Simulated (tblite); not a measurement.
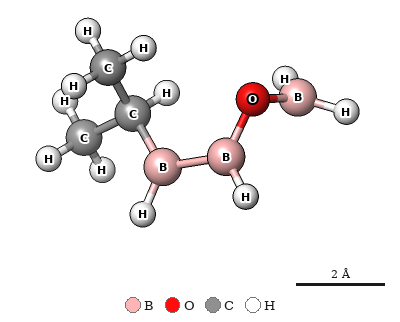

Starting structure of C3H11B3O. Style: ball-and-stick. Shown at a tilt.

Computed with tblite, GFN2-xTB geometry optimisation, gas phase.

```xyz
18

B     2.8537   -0.8015    0.7379
O     1.8834   -1.5219   -0.1064
B     1.5614   -0.6265   -1.1963
B     0.1868    0.3410   -1.1492
C    -0.7511    0.3773    0.1697
C    -1.7364    1.5518    0.0739
C    -1.5073   -0.9389    0.3308
H     2.4686   -0.1428    1.6526
H     4.0111   -0.9172    0.5498
H     2.1999   -0.6338   -2.1814
H    -0.0316    1.0538   -2.0530
H    -0.1043    0.5325    1.0523
H    -1.1839    2.5138   -0.0064
H    -2.3433    1.6009    0.9970
H    -2.4125    1.4484   -0.7957
H    -2.1636   -1.1396   -0.5309
H    -2.1403   -0.8977    1.2496
H    -0.7992   -1.7933    0.4540
```

> Predict the outcome.

H8 moves most after the best rigid fit: 2.44 Å. Largest moves by element: H 2.44 Å, O 0.91 Å, B 0.67 Å, C 0.47 Å. Some distances before and after: B1–O2 1.474 → 1.293 Å, O2–B3 1.447 → 1.304 Å, B4–C5 1.619 → 1.585 Å, C7–H17 1.117 → 1.090 Å. Bond angles that change, for instance: B1–O2–B3 106.0° → 178.0°, B4–C5–H12 108.3° → 102.6°, B4–C5–C6 109.8° → 115.0°. Among other motions, groups turn about B3–B4 by about 85°, B4–C5 by about 40°. Over 167 geometry steps the energy falls by 48.1 kcal/mol.

The structure at the end:

```xyz
18

B     3.4421   -1.0522    0.5299
O     2.4340   -0.8078   -0.2413
B     1.4081   -0.5230   -0.9942
B     0.3341    0.7249   -0.7038
C    -0.9554    0.5575    0.2032
C    -2.1293    1.4748   -0.1649
C    -1.4614   -0.8813    0.3664
H     4.4785   -0.5235    0.3221
H     3.3186   -1.8032    1.4346
H     1.2632   -1.2164   -1.9553
H     0.4984    1.7921   -1.1685
H    -0.5977    0.8841    1.1942
H    -1.8148    2.5149   -0.1965
H    -2.9371    1.3817    0.5603
H    -2.5207    1.2079   -1.1440
H    -1.8397   -1.2548   -0.5825
H    -2.2699   -0.9307    1.0951
H    -0.6597   -1.5387    0.6937
```

The end point in the same view:

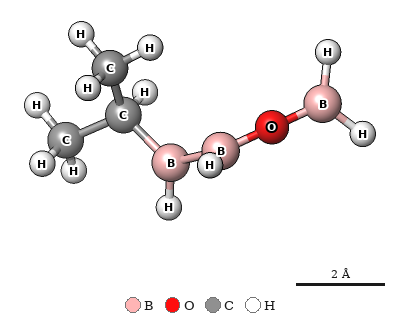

The GFN2-xTB geometry optimisation behind this (18 atoms in its input) took 1.6 s of wall time on one thread of Arm Neoverse N1, with a peak memory of 0.18 GiB. The host was shared, so the time is rough.
